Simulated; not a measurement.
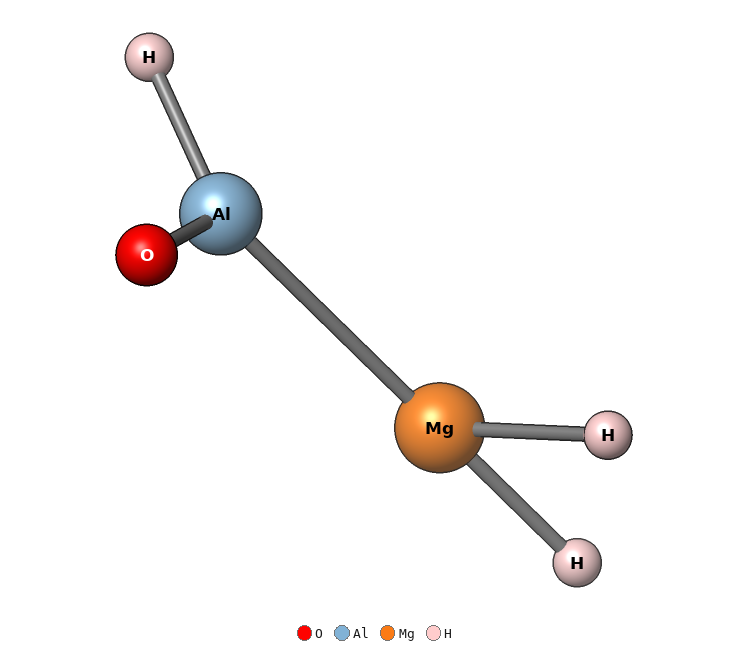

Starting geometry of the run.

Input file:

```yaml
crystal:
  periodic: [false, false, false]
  atoms:
    - {symbol: O, position_ang: [-1.358216, -0.969859, -0.663558]}
    - {symbol: Al, position_ang: [-0.318853, 0.384461, -0.516805]}
    - {symbol: Mg, position_ang: [1.596672, 0.088704, 1.401022]}
    - {symbol: H, position_ang: [0.973710, -0.072714, 2.996097]}
    - {symbol: H, position_ang: [-0.646784, 1.590743, -1.526718]}
    - {symbol: H, position_ang: [2.798195, -0.103933, 2.608385]}
basis:
  gaussian: {orbitals: def2-SVP}
hamiltonian: {xc: pbe, dispersion: d4}
relax: {f_tol: 0.03, max_steps: 250}
```

It was started with:

```sh
dft run in.yaml --threads 2 --pin off --events-out ev --progress --plain --max-ram 4352MiB
```

Output (its end):

```
689 factors; their error is unknown
mean field -14123.78960153 eV, -519.0396944077 hartree, gradient 1.7e-5 eV, S^2 0.000000; 1 other end points of the search recorded, 0 dependent functions left out
the calculation of the forces begins
reference -14123.78964941 eV, -519.0396961673 hartree; 18, 18 occupied and 47, 47 virtual orbitals, 689 factors
Total energy: -14123.87891153 eV, -519.0429764896 hartree
Atom 0 at     0.671515     0.006114     0.773674 Å, force     0.000894     0.001352     0.003035 eV/Å
Atom 1 at    -0.578006     1.017480     0.201646 Å, force     0.000424    -0.001157     0.000172 eV/Å
Atom 2 at     2.009108    -1.049269     1.420869 Å, force    -0.000444     0.000403    -0.000720 eV/Å
Atom 3 at    -1.038211     2.276335     1.082053 Å, force    -0.002213     0.001393    -0.001870 eV/Å
Atom 4 at    -1.275386     0.697072    -1.206249 Å, force     0.001546    -0.000641     0.001094 eV/Å
Atom 5 at     3.255704    -2.030330     2.026430 Å, force    -0.000207    -0.001350    -0.001712 eV/Å
Dipole moment:     0.173239    -0.139238     0.080780 e Å
```

Timing: the calculation behind this (6 atoms in its input) took 30 s on 2 threads of Arm Neoverse V2. The host was shared, so the time is rough. The program was a development build.
